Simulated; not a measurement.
A series of calculations on H2O and related structures

## 1. Relaxation

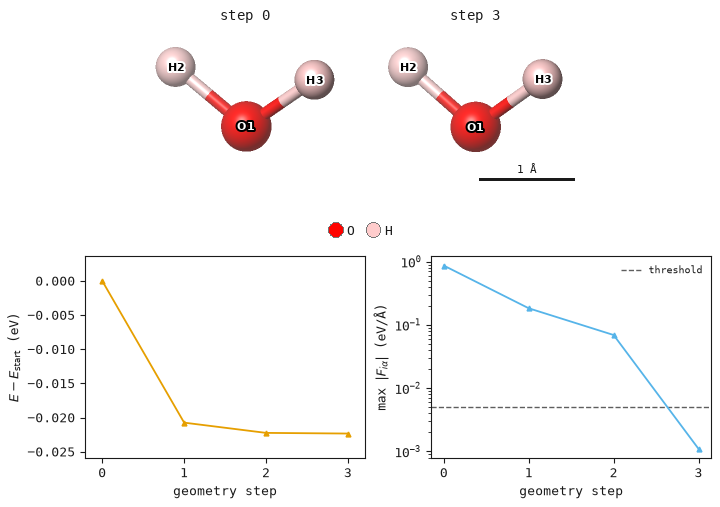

First and last geometry of a relaxation of H₂O, with the history of the run. A ball-and-stick model, seen at a tilt.

It is one of the separated products of a reaction.

These are results of an electronic-structure code, RKS PBE0-D4/def2-TZVP, not measurements. Set-up: force threshold 0.005 eV/Å; at most 200 steps.

Question: What do the curves and the structures tell?

Answer: It converged. After 3 geometry steps the energy has fallen by 0.022 eV. The largest force component goes from 0.87 to 0.0011 eV/Å. H2 moves most after the best rigid fit: 0.029 Å. Largest moves by element: H 0.029 Å, O 0.009 Å. Near-neighbour distances that change, for instance: O1–H2 0.984 → 0.960 Å, O1–H3 0.964 → 0.960 Å. Bond angles that change, for instance: H2–O1–H3 107.7° → 105.0°.

## 2. Relaxation

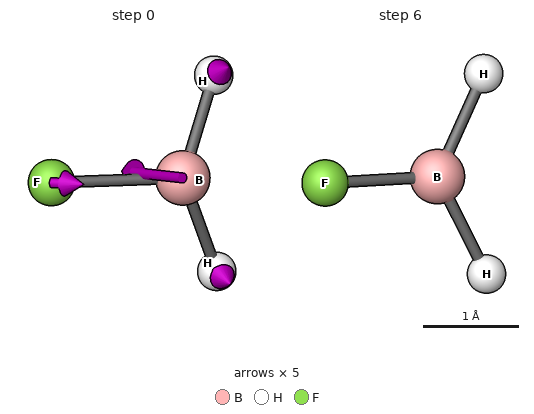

The structure of BH2F before (left) and after (right) a relaxation, at one scale. The purple arrows give the displacements, magnified 5 times.

Style: ball-and-stick. Shown from a free direction.

It is one of the separated products of a reaction.

These are results of an electronic-structure code, RKS PBE0-D4/def2-TZVP, not measurements. Set-up: force threshold 0.005 eV/Å; at most 200 steps.

What changed between the two?

Answer. The atom that moves furthest after the best rigid fit is the B atom (0.23 Å). Largest moves by element: B 0.23 Å, H 0.08 Å, F 0.08 Å. Near-neighbour distances that change, for instance: B–F 1.428 → 1.317 Å, B–H 1.203 → 1.197 Å. Among the angles between lasting bonds that change: H–B–F 112.2° → 117.8°, H–B–H 119.2° → 124.4°. After 5 accepted moves (6 points after the start) the energy has fallen by 0.729 eV. The largest force component goes from 4.7 to 0.00033 eV/Å. The line search rejected the trial step at point 4 of the run, counted from 0.

## 3. Reaction

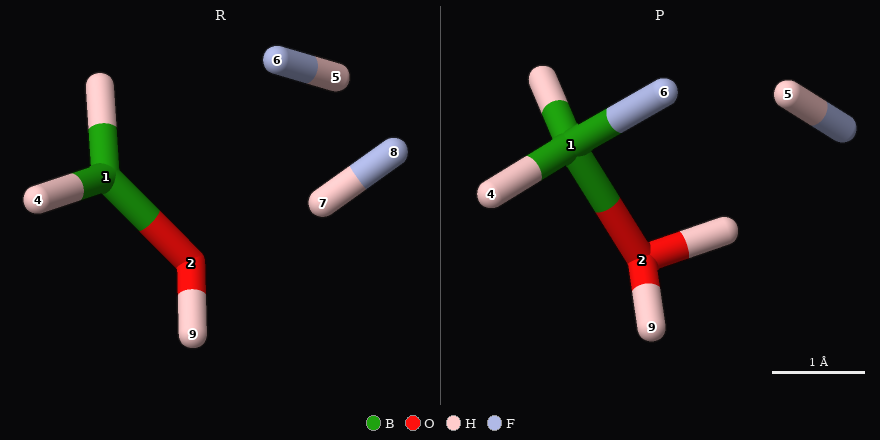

Reactant (R) and product (P) of one elementary step of BH5OF2. The picture is a stick view, seen from a free direction.

Stationary points at PBE0-D4/def2-TZVP, single-point energies with CCSD(T)/CBS, BHLYP-D4, PBE-D4, B97M-V (def2-TZVPP where no basis is named). The energies are electronic, without zero-point or thermal terms, and both ends are the minima reached downhill from the saddle, with any fragments still in contact. CCSD(T)/CBS stands for a frozen-core estimate: MP2 correlation extrapolated from def2-TZVPP and def2-QZVPP, CCSD(T) minus MP2 from the smaller set.

R:
```xyz
9

B    -0.0352   -1.0924   -0.5442
O     0.0431    0.1571   -1.1076
H    -1.0777   -1.3779   -0.0465
H     0.8856   -1.8439   -0.6580
H     0.0602    0.7214    1.6059
F     0.5727   -0.0437    1.7910
H    -0.5746    1.3101   -0.1606
F    -0.7726    1.8193    0.6219
H     0.8985    0.3500   -1.5022
```

P:
```xyz
9

B     0.0576   -1.0085   -0.0389
O    -0.0295    0.2617   -1.0608
H    -1.0803   -1.3826    0.0466
H     0.8773   -1.7309   -0.5413
H    -0.1881    0.9760    1.3503
F     0.5235   -0.4174    1.1746
H    -0.4036    1.0247   -0.5643
F    -0.6050    1.7615    1.0039
H     0.8479    0.5155   -1.3702
```

> Predict the saddle point between them and the barrier.

Counted by bonded pieces, R holds BH₃O + HF + HF and P holds BH₄OF + HF. From R over the saddle to P, bonds form: B1–F6 (2.63 → 1.70 → 1.43 Å), O2–H7 (1.61 → 1.29 → 0.98 Å), H5–F8 (1.69 → 1.31 → 0.95 Å). Bonds break: H5–F6 (0.94 → 1.03 → 1.57 Å), H7–F8 (0.95 → 1.07 → 1.74 Å). Bonds that stay but change much: B1–O2 (1.37 → 1.47 → 1.63 Å). The saddle has one imaginary mode, 427i cm⁻¹. With CCSD(T)/CBS the barrier is 7.2 kcal/mol from R and 14.3 kcal/mol from P, and P lies 7.1 kcal/mol below R.

```tsv
level	barrier from R (kcal/mol)	barrier from P (kcal/mol)	P less R (kcal/mol)
CCSD(T)/CBS	7.2	14.3	−7.1
BHLYP-D4	8.2	15.3	−7.1
PBE-D4	1.1	9.4	−8.3
B97M-V	6.7	15.3	−8.6
```

Against CCSD(T)/CBS, B97M-V comes closest on the barrier from R (−0.5 kcal/mol) and PBE-D4 misses most (−6.1 kcal/mol).

Saddle geometry:

```xyz
9

B     0.0120   -0.9469   -0.1934
O    -0.0553    0.2571   -1.0262
H    -1.0711   -1.4011    0.0220
H     0.9504   -1.6533   -0.4149
H    -0.0339    0.6565    1.2666
F     0.3974   -0.2813    1.3171
H    -0.4177    1.2060   -0.2262
F    -0.5645    1.7112    0.7093
H     0.7825    0.4517   -1.4544
```

The saddle point in the same view, with dashed sticks for the bonds that form or break:

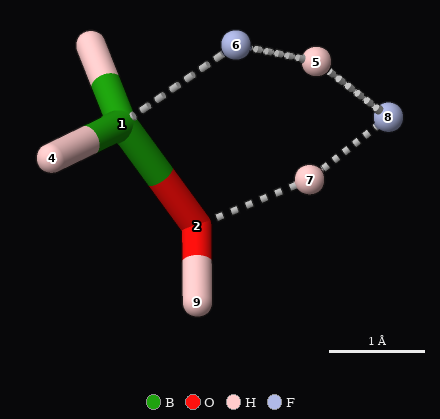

Wall-clock times, where recorded: PBE-D4/def2-TZVPP (3 runs, 9 atoms), 0.95 to 1.1 s each; BHLYP-D4/def2-TZVPP (3 runs, 9 atoms), 1.3 to 1.4 s each; PBE0-D4/def2-TZVP relaxation (2 runs, 3 to 4 atoms), 0.6 to 2.1 s each; B97M-V/def2-TZVPP (3 runs, 9 atoms), 4.4 to 4.5 s each; PBE0-D4/def2-TZVP vibrational analysis (3 runs, 9 atoms), 47 to 49 s each. They ran on 4 threads (processor not recorded). The times give a sense of scale, and aren't a controlled comparison. The program was a development build.
